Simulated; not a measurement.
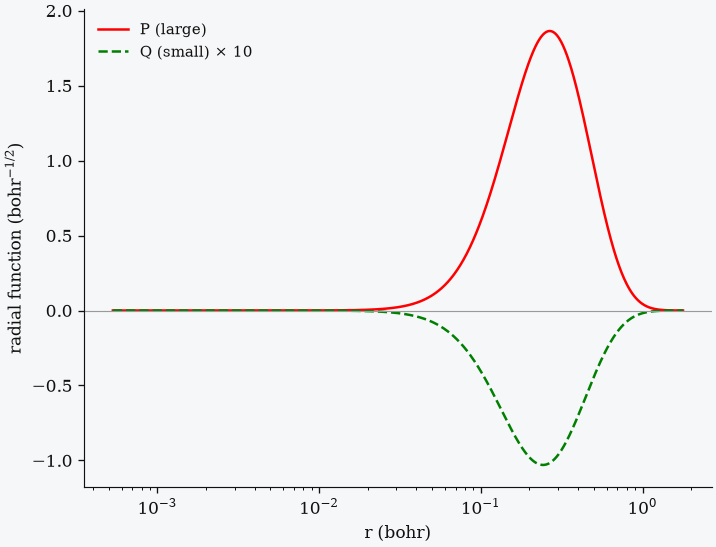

System: the Am³⁵⁺ ion, configuration [Kr] 4d10 4f14. Level of theory: Dirac Kohn-Sham, PBE, spin-unpolarised, spherical densities, point nucleus. Computed with the in-house radial solver.

The plot shows the large and small radial components of the 4f7/2 spinor.

Question: What does the plot show?

Answer: The spinor has κ = −4: the large component has l = 3 and 0 radial nodes, the small one has l = 4. The small component carries 0.28 % of the norm; ⟨r⟩ = 0.321 bohr and the eigenvalue is −1475 eV.

Cost: the run behind this took 0.15 s (wall time) on one thread (processor not recorded).
